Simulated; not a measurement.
Geometry relaxation, with input and output: AlHClF3

AlHClF3, computed with RHF/def2-SVP.

The input holds or restrains some coordinates. It belongs to a series of runs on one base structure; here: pulled along the bonds that form and break, towards end B.

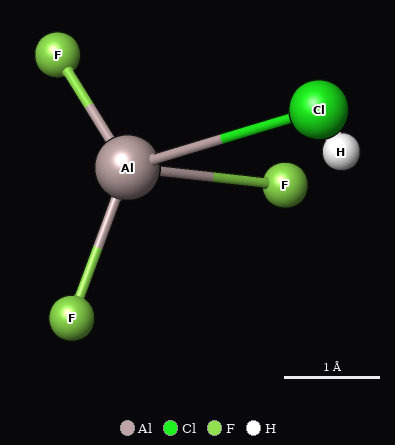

The structure as given in the input (ball-and-stick view, seen at a tilt). Sticks mark near contacts. Bond lengths as drawn: Al–Cl 2.58 Å and Al–F 1.69 to 1.99 Å.

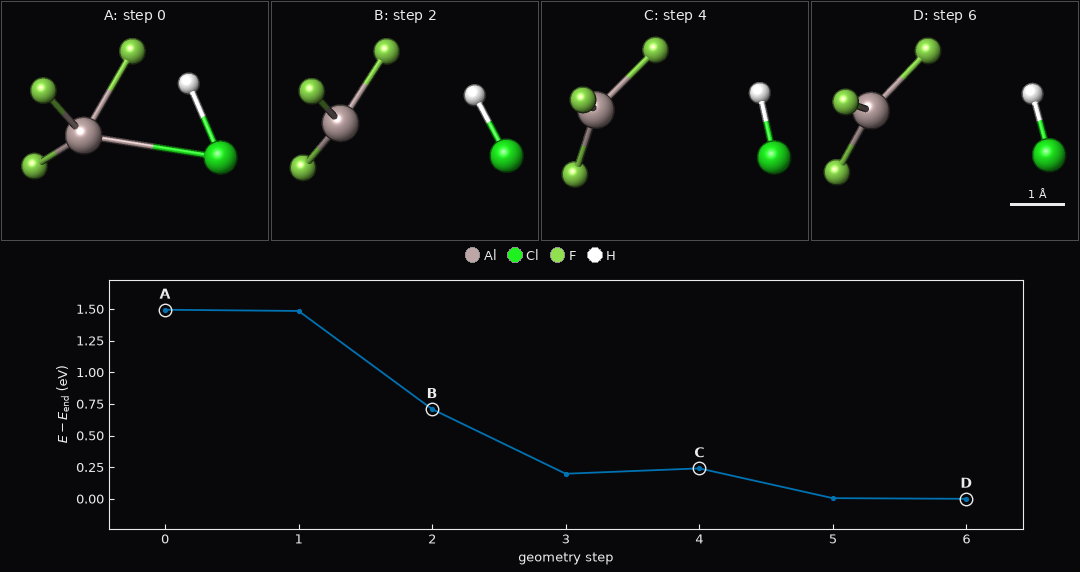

Frames of the restrained relaxation (ball-and-stick view, seen at a tilt) above the curves, on which the letters mark them (the first geometry is step 0 here and step 1 in the log).

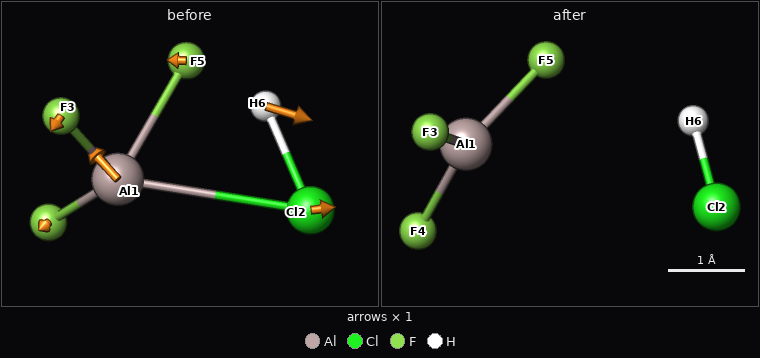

Before (left) and after (right) the restrained relaxation, at one scale (ball-and-stick view, seen at a tilt). The orange arrows give the displacements, at true length. After 6 geometry steps the energy has fallen by 1.494 eV. The largest force component goes from 3.5 to 1.3 eV/Å. The largest moves after the best rigid fit, 0.66 Å, are those of Al1 and H6. Largest moves by element: Al 0.66 Å, H 0.66 Å, Cl 0.35 Å, F 0.27 Å. Distances before and after: Al1–Cl2 2.580 → 3.424 Å, Al1–F5 1.990 → 1.666 Å, Cl2–H6 1.630 → 1.324 Å, Al1–F3 1.690 → 1.628 Å. Bonds break: Al1–Cl2 (2.58 → 3.42 Å). Among the angles that change: F3–Al1–F5 97.0° → 119.0°, F4–Al1–F5 101.2° → 119.4°. (Atoms are counted from 1 in the order of the input.)

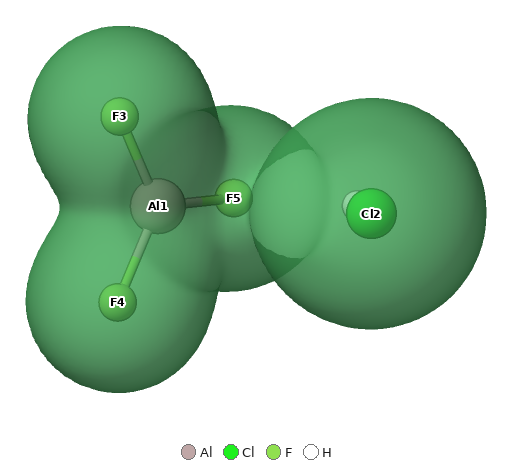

Isosurface of the total electron density at 0.03 e/Å³ (green), seen face on. At this value the surface is in one piece. On the grid the lowest density along these lines, outside the cores, is 0.04 e/Å³ (Al···Cl, 3.42 Å), 0.74 e/Å³ (Al–F, 1.63 Å) and 1.6 e/Å³ (Cl–H, 1.32 Å).

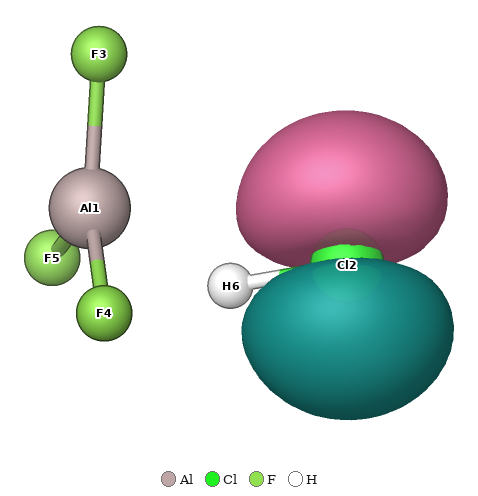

The HOMO at ±0.15 Å⁻³ᐟ² (teal and pink are the two phases), seen at an oblique angle. Its energy is −13.21 eV.

The input and output of the run follow.

### Input
```yaml
crystal:
  periodic: [false, false, false]
  atoms:
    - { symbol: Al, position_ang: [0.0, 0.0, 0.0] }
    - { symbol: Cl, position_ang: [0.0, 0.0, 2.58] }
    - { symbol: F, position_ang: [1.4635, 0.0, -0.845] }
    - { symbol: F, position_ang: [-1.4635, 0.0, -0.845] }
    - { symbol: F, position_ang: [0.0832, -1.8866, 0.6275] }
    - { symbol: H, position_ang: [0.0621, -1.4096, 1.7633] }
basis:
  gaussian: { orbitals: def2-SVP }
hamiltonian:
  xc: hf
relax:
  f_tol: 0.15
  max_steps: 25
  restrain:
    - { distance: [0, 4], at: 1.69, k: 30.0 }
    - { distance: [5, 1], at: 1.37, k: 30.0 }
    - { distance: [0, 1], at: 3.43, k: 30.0 }
    - { distance: [5, 4], at: 2.12, k: 30.0 }
output:
  orbitals: {}
```

Launch command:
```bash
dft run input.yaml --threads 1 --pin off --max-ram 2048MiB --backend cpu --events-out ev --progress --plain --runs-dir out
```

### What the program printed
```
The last accepted step is kept in [file] (removed where the run ends without a failure and the disk answers)
Engine: dft, x86_64-unknown-linux-gnu
Functional definition: HF
  exchange = exact_x
  correlation = 0
808 factors; integrals over basis functions are off by at most 4.3e-4 eV
mean field evaluation 1: about -27208.7274 eV, gradient 4.4e1 eV
mean field evaluation 2: about -27208.7597 eV, gradient 4.4e1 eV
mean field evaluation 4: about -27212.1866 eV, gradient 1.8e0 eV
mean field evaluation 8: about -27212.2095 eV, gradient 1.4e-1 eV
mean field -27212.20963020 eV, -1000.0302588118 hartree, gradient 5.6e-5 eV, S^2 0.000000; 0 other end points of the search recorded, 0 dependent functions left out
the calculation of the forces begins
reference -27212.20963020 eV, -1000.0302588118 hartree; 29, 29 occupied and 54, 54 virtual orbitals, 808 factors
relax step   1: F+E_penalty+E_count = -27212.20963020 eV  Δ(F+E_penalty+E_count) = +0.000e0 eV  max|allowed force component| = 3.492e0 eV/Å  E_restraint = 25.02943983 eV  max|allowed force component, restraints' pulls added| = 2.672e1 eV/Å  Δτ_max = 0.0000 Å  (36 SCF iters, accepted)
  distance Al 0 - F 4 = 1.9900 Å
  distance H 5 - Cl 1 = 1.6303 Å
  distance Al 0 - Cl 1 = 2.5800 Å
  distance H 5 - F 4 = 1.2321 Å
these checks for a lower state are left out or cut short: starts, cluster_reference, orbital_swaps, neighbouring_geometries, increment
808 factors; integrals over basis functions are off by at most 4.2e-4 eV
mean field evaluation 16: about -27212.2183 eV, gradient 7.5e-1 eV
mean field -27212.21922132 eV, -1000.0306112787 hartree, gradient 8.6e-5 eV, S^2 0.000000; 0 other end points of the search recorded, 0 dependent functions left out
the calculation of the forces begins
reference -27212.21922132 eV, -1000.0306112787 hartree; 29, 29 occupied and 54, 54 virtual orbitals, 808 factors
relax step   2: F+E_penalty+E_count = -27212.21922132 eV  Δ(F+E_penalty+E_count) = -9.591e-3 eV  max|allowed force component| = 4.424e0 eV/Å  E_restraint = 9.74898021 eV  max|allowed force component, restraints' pulls added| = 2.029e1 eV/Å  Δτ_max = 0.1966 Å  (39 SCF iters, accepted)
  distance Al 0 - F 4 = 1.8655 Å
  distance H 5 - Cl 1 = 1.5164 Å
  distance Al 0 - Cl 1 = 2.9300 Å
  distance H 5 - F 4 = 1.5303 Å
these checks for a lower state are left out or cut short: starts, cluster_reference, orbital_swaps, neighbouring_geometries, increment
808 factors; integrals over basis functions are off by at most 8.1e-4 eV
mean field -27212.99516977 eV, -1000.0591268583 hartree, gradient 6.6e-5 eV, S^2 0.000000; 0 other end points of the search recorded, 0 dependent functions left out
the calculation of the forces begins
reference -27212.99516977 eV, -1000.0591268583 hartree; 29, 29 occupied and 54, 54 virtual orbitals, 808 factors
relax step   3: F+E_penalty+E_count = -27212.99516977 eV  Δ(F+E_penalty+E_count) = -7.759e-1 eV  max|allowed force component| = 3.849e0 eV/Å  E_restraint = 2.23045374 eV  max|allowed force component, restraints' pulls added| = 9.020e0 eV/Å  Δτ_max = 0.1948 Å  (31 SCF iters, accepted)
  distance Al 0 - F 4 = 1.7402 Å
  distance H 5 - Cl 1 = 1.3751 Å
  distance Al 0 - Cl 1 = 3.1519 Å
  distance H 5 - F 4 = 1.8576 Å
these checks for a lower state are left out or cut short: starts, cluster_reference, orbital_swaps, neighbouring_geometries, increment
809 factors; integrals over basis functions are off by at most 7.2e-4 eV
mean field evaluation 32: about -27213.5055 eV, gradient 5.6e-3 eV
mean field -27213.50549955 eV, -1000.0778811320 hartree, gradient 6.6e-5 eV, S^2 0.000000; 0 other end points of the search recorded, 0 dependent functions left out
the calculation of the forces begins
reference -27213.50549955 eV, -1000.0778811320 hartree; 29, 29 occupied and 54, 54 virtual orbitals, 809 factors
relax step   4: F+E_penalty+E_count = -27213.50549955 eV  Δ(F+E_penalty+E_count) = -5.103e-1 eV  max|allowed force component| = 1.218e0 eV/Å  E_restraint = 0.11725764 eV  max|allowed force component, restraints' pulls added| = 2.083e0 eV/Å  Δτ_max = 0.1947 Å  (31 SCF iters, accepted)
  distance Al 0 - F 4 = 1.6546 Å
  distance H 5 - Cl 1 = 1.3112 Å
  distance Al 0 - Cl 1 = 3.3812 Å
  distance H 5 - F 4 = 2.0929 Å
these checks for a lower state are left out or cut short: starts, cluster_reference, orbital_swaps, neighbouring_geometries, increment
808 factors; integrals over basis functions are off by at most 9.6e-4 eV
mean field -27213.46309003 eV, -1000.0763226110 hartree, gradient 6.5e-5 eV, S^2 0.000000; 0 other end points of the search recorded, 0 dependent functions left out
the calculation of the forces begins
reference -27213.46309003 eV, -1000.0763226110 hartree; 29, 29 occupied and 54, 54 virtual orbitals, 808 factors
relax step   5: F+E_penalty+E_count = -27213.46309003 eV  Δ(F+E_penalty+E_count) = +4.241e-2 eV  max|allowed force component| = 2.311e0 eV/Å  E_restraint = 0.00541727 eV  max|allowed force component, restraints' pulls added| = 2.758e0 eV/Å  Δτ_max = 0.1948 Å  (32 SCF iters, accepted)
  distance Al 0 - F 4 = 1.6955 Å
  distance H 5 - Cl 1 = 1.3567 Å
  distance Al 0 - Cl 1 = 3.4420 Å
  distance H 5 - F 4 = 2.1231 Å
these checks for a lower state are left out or cut short: starts, cluster_reference, orbital_swaps, neighbouring_geometries, increment
808 factors; integrals over basis functions are off by at most 1.1e-3 eV
mean field -27213.69843609 eV, -1000.0849714190 hartree, gradient 6.8e-5 eV, S^2 0.000000; 0 other end points of the search recorded, 0 dependent functions left out
the calculation of the forces begins
reference -27213.69843609 eV, -1000.0849714190 hartree; 29, 29 occupied and 54, 54 virtual orbitals, 808 factors
relax step   6: F+E_penalty+E_count = -27213.69843609 eV  Δ(F+E_penalty+E_count) = -2.353e-1 eV  max|allowed force component| = 1.355e0 eV/Å  E_restraint = 0.04726269 eV  max|allowed force component, restraints' pulls added| = 4.845e-1 eV/Å  Δτ_max = 0.2000 Å  (31 SCF iters, accepted)
  distance Al 0 - F 4 = 1.6629 Å
  distance H 5 - Cl 1 = 1.3232 Å
  distance Al 0 - Cl 1 = 3.4193 Å
  distance H 5 - F 4 = 2.1306 Å
these checks for a lower state are left out or cut short: starts, cluster_reference, orbital_swaps, neighbouring_geometries, increment
808 factors; integrals over basis functions are off by at most 1.1e-3 eV
mean field -27213.70373497 eV, -1000.0851661493 hartree, gradient 7.6e-5 eV, S^2 0.000000; 0 other end points of the search recorded, 0 dependent functions left out
the calculation of the forces begins
reference -27213.70373497 eV, -1000.0851661493 hartree; 29, 29 occupied and 54, 54 virtual orbitals, 808 factors
relax step   7: F+E_penalty+E_count = -27213.70373497 eV  Δ(F+E_penalty+E_count) = -5.299e-3 eV  max|allowed force component| = 1.313e0 eV/Å  E_restraint = 0.04197477 eV  max|allowed force component, restraints' pulls added| = 4.944e-2 eV/Å  Δτ_max = 0.0717 Å  (32 SCF iters, accepted)
  distance Al 0 - F 4 = 1.6656 Å
  distance H 5 - Cl 1 = 1.3237 Å
  distance Al 0 - Cl 1 = 3.4242 Å
  distance H 5 - F 4 = 2.1252 Å
808 factors; integrals over basis functions are off by at most 1.1e-3 eV
mean field evaluation 64: about -27213.7024 eV, gradient 5.1e-1 eV
mean field -27213.70373497 eV, -1000.0851661493 hartree, gradient 7.6e-5 eV, S^2 0.000000; 1 other end points of the search recorded, 0 dependent functions left out
the calculation of the forces begins
reference -27213.70373497 eV, -1000.0851661493 hartree; 29, 29 occupied and 54, 54 virtual orbitals, 808 factors
Total energy: -27213.70373497 eV, -1000.0851661493 hartree
Atom 0 at     0.015344    -0.440852    -0.494297 Å, force     0.046956    -0.592092     0.588959 eV/Å
Atom 1 at     0.036976    -0.086185     2.911423 Å, force    -0.006627    -1.309830    -0.741779 eV/Å
Atom 2 at     1.423869     0.234704    -0.954152 Å, force    -0.013070    -0.004671    -0.001570 eV/Å
Atom 3 at    -1.415767     0.177586    -0.963271 Å, force    -0.002614    -0.007631     0.005477 eV/Å
Atom 4 at     0.046413    -1.867600     0.364648 Å, force    -0.029485     0.601662    -0.492837 eV/Å
Atom 5 at     0.038466    -1.313853     2.416450 Å, force     0.004840     1.312562     0.641750 eV/Å
Dipole moment:    -0.004276    -0.230847    -0.016172 e Å
```

### Trajectory as extended XYZ (Å, eV, eV/Å), 7 frames, from step=1 to step=7
```
6
Properties=species:S:1:pos:R:3:forces:R:3 step=1 energy=-27212.20963
Al    0.0000    0.0000    0.0000    0.1563  -3.4921  -0.3899
Cl    0.0000    0.0000    2.5800    0.0185  -0.3023  -2.2208
F     1.4635    0.0000   -0.8450   -1.4607   0.8448   1.1539
F    -1.4635    0.0000   -0.8450    1.4774   0.7225   1.2295
F     0.0832   -1.8866    0.6275   -0.2195   2.7169   1.9759
H     0.0621   -1.4096    1.7633    0.0280  -0.4897  -1.7487
6
Properties=species:S:1:pos:R:3:forces:R:3 step=2 energy=-27212.21922
Al    0.0030   -0.1089   -0.1600    0.1570  -4.4242   0.2019
Cl    0.0024   -0.0525    2.7695    0.1021  -2.2507  -2.7243
F     1.4844    0.0145   -0.8684   -0.5424   0.9799   0.4360
F    -1.4820    0.0120   -0.8658    0.6243   0.8213   0.5592
F     0.0799   -1.8562    0.4891   -0.2596   2.9621   0.2109
H     0.0576   -1.3051    1.9165   -0.0814   1.9115   1.3162
6
Properties=species:S:1:pos:R:3:forces:R:3 step=3 energy=-27212.99517
Al    0.0058   -0.2105   -0.2811    0.0710  -3.8486   0.3642
Cl    0.0042   -0.0881    2.8684    0.0801  -1.7652  -1.8884
F     1.4913    0.0325   -0.8719    0.3560   1.1541  -0.0983
F    -1.4866    0.0271   -0.8668   -0.1987   0.9524   0.0580
F     0.0762   -1.8348    0.3393   -0.2405   1.9325   0.0604
H     0.0545   -1.2225    2.0930   -0.0679   1.5747   1.5042
6
Properties=species:S:1:pos:R:3:forces:R:3 step=4 energy=-27213.50550
Al    0.0081   -0.3390   -0.4274    0.1535  -1.2177  -0.1817
Cl    0.0048   -0.0897    2.9447    0.0401  -0.8416  -0.9198
F     1.5211    0.0972   -0.8826   -0.5488   0.6000   0.0158
F    -1.5110    0.0814   -0.8720    0.5198   0.4896   0.0677
F     0.0669   -1.8419    0.2623   -0.1320   0.2630   0.2763
H     0.0554   -1.2042    2.2557   -0.0325   0.7068   0.7417
6
Properties=species:S:1:pos:R:3:forces:R:3 step=5 energy=-27213.46309
Al    0.0112   -0.4440   -0.5914    0.1035  -1.8268   2.3105
Cl    0.0035   -0.0294    2.8256    0.0988  -2.1111  -0.8585
F     1.4722    0.1891   -0.8276    0.4599   0.4637  -0.5967
F    -1.4622    0.1652   -0.8151   -0.4555   0.3754  -0.5552
F     0.0595   -1.8718    0.3216   -0.1078   0.9570  -1.0908
H     0.0611   -1.3053    2.3677   -0.0989   2.1418   0.7907
6
Properties=species:S:1:pos:R:3:forces:R:3 step=6 energy=-27213.69844
Al    0.0149   -0.4109   -0.4855    0.0088  -0.5153   0.2640
Cl    0.0165   -0.1099    2.9205    0.0506  -1.2886  -0.6442
F     1.4279    0.2221   -1.0097   -0.1919  -0.0342   0.1412
F    -1.4172    0.1786   -1.0095    0.2022  -0.0421   0.1505
F     0.0426   -1.8223    0.3933   -0.0166   0.5246  -0.4689
H     0.0606   -1.3538    2.4717   -0.0531   1.3555   0.5573
6
Properties=species:S:1:pos:R:3:forces:R:3 step=7 energy=-27213.70373
Al    0.0153   -0.4409   -0.4943    0.0470  -0.5921   0.5890
Cl    0.0370   -0.0862    2.9114   -0.0066  -1.3098  -0.7418
F     1.4239    0.2347   -0.9542   -0.0131  -0.0047  -0.0016
F    -1.4158    0.1776   -0.9633   -0.0026  -0.0076   0.0055
F     0.0464   -1.8676    0.3646   -0.0295   0.6017  -0.4928
H     0.0385   -1.3139    2.4165    0.0048   1.3126   0.6418
```

### Results in brief

```tsv
quantity	value
outcome	converged under the restraints of the input
total energy	−27213.7037 eV
mean-field energy	−27213.7037 eV
largest force (length of the vector) at the end, held atoms and coordinates included	1.505 eV/Å
hardware	1 thread of Intel Xeon @ 2.60GHz (Ice Lake), 24 GiB of memory available, shared host
wall time	9.3 s
peak memory	0.17 GiB
```
